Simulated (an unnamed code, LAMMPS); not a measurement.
The Lowdin charge (valence less population) computed for glassy Ga2O3.

Level of theory: Kohn-Sham DFT, PBEsol, PAW (set soft_2), plane waves, in the unnamed code. Settings: cutoff 420 eV, 1×1×1 k-mesh, Fermi-Dirac occupations, smearing width 0.025 eV, threads 4, outputs asked (dos, eigenvalues, forces, populations, stress), repeats 1×1×1. One k-point samples the zone, so gaps and level spacings can miss the band edges.

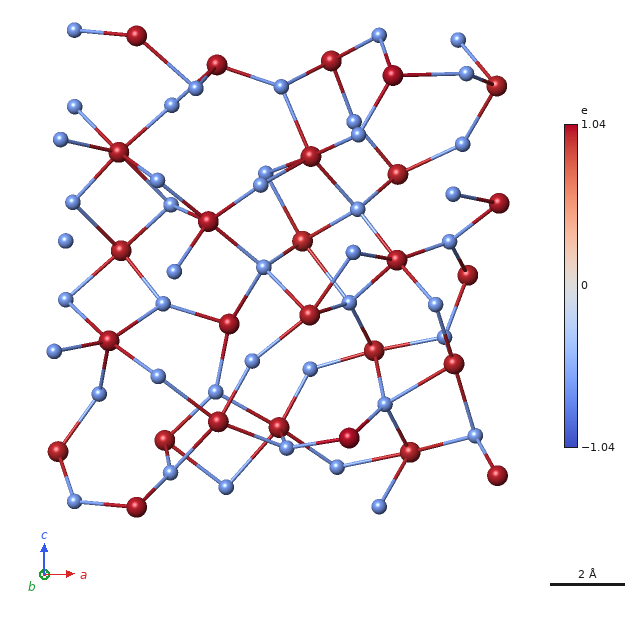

Atoms coloured by Lowdin charge (valence less population). Drawn is a slice 4 Å thick, seen along the normal of the ac plane. Bonds to atoms that aren't drawn are left out.

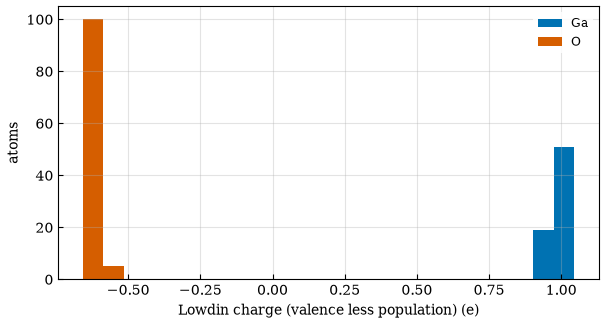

Lowdin charge (valence less population) as a stacked histogram.

Q: Describe the result.

Electrons move towards the most electronegative element, O, which turns negative. Of the Lowdin charge (valence less population) by atom, the largest in size is 1.04 e, on Ga31; means by element: Ga 0.99, O -0.61.

Wall times in the study that this comes from, which may hold more runs than are used here (Ga2O3, 175 atoms), on shared hosts:

| program | run | level | k-mesh | cutoff | hardware | runs | wall time |
| --- | --- | --- | --- | --- | --- | --- | --- |
| unnamed code | SCF and DOS | PBEsol | 1×1×1 | 420 eV | 4 threads of AMD EPYC 9R45 (Zen 5) | 2 | 42 s each |
| unnamed code | relaxation of atoms | PBEsol | 1×1×1 | 420 eV | 4 threads of AMD EPYC 9R45 (Zen 5) | 1 | 9.1 min |

[Hosts, paths, dates, database ids (printed as entryN), source tags and the programs' standing remarks are cut or masked in the printed files.]
